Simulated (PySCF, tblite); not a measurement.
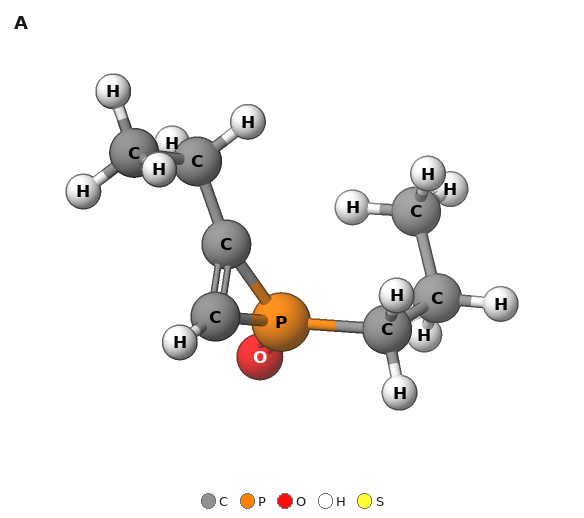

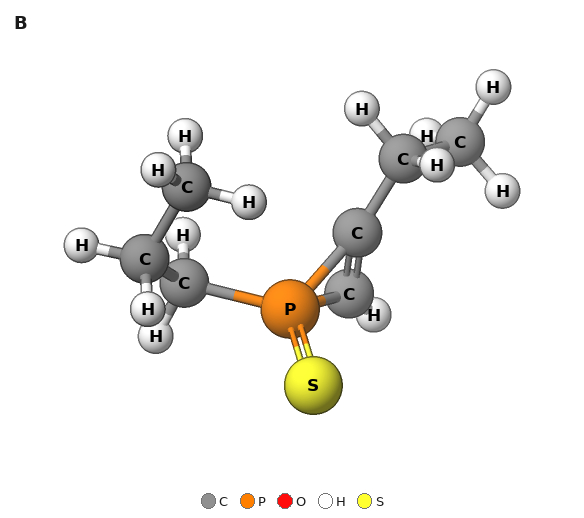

Two related species, optimised with GFN2-xTB; properties computed with PySCF 2.14.0. Both: charge 0, singlet.

Question. Identify both.

Answer. A is C7H13OP (CCC[P@@]1(=O)C=C1CC), B is C7H13PS (CCC[P@@]1(=S)C=C1CC).

Compare them. With PBE0/pcSseg-1: dipole moment (D), HOMO–LUMO gap (eV), HOMO energy (Kohn–Sham orbital) (eV), shielding of P (ppm), Hirshfeld charge of P (e), IAO charge of P (e). With GFN2-xTB: mean P–C length (Å).

| quantity | A | B |
| --- | --- | --- |
| dipole moment (D) | 4.18 | 4.82 |
| HOMO–LUMO gap (eV) | 6.72 | 5.76 |
| HOMO energy (Kohn–Sham orbital) (eV) | −7.01 | −6.25 |
| shielding of P (ppm) | 413.9 | 410.5 |
| Hirshfeld charge of P (e) | 0.38 | 0.29 |
| IAO charge of P (e) | 1.44 | 1.00 |
| mean P–C length (Å) | 1.812 | 1.823 |

Each is one conformer, and GFN2-xTB frequency runs at these geometries show minima.

The geometry is semi-empirical. Around P such bond lengths and angles can be off by a tenth of an ångström or more and by several degrees, and values that hang on the shape move with them.

Time and hardware: of two of the runs behind this (PBE0/pcSseg-1 NMR shielding; inputs of 22 atoms), the shorter took 2.4 min of wall time and the longer 2.6 min, on one thread (processor not recorded).
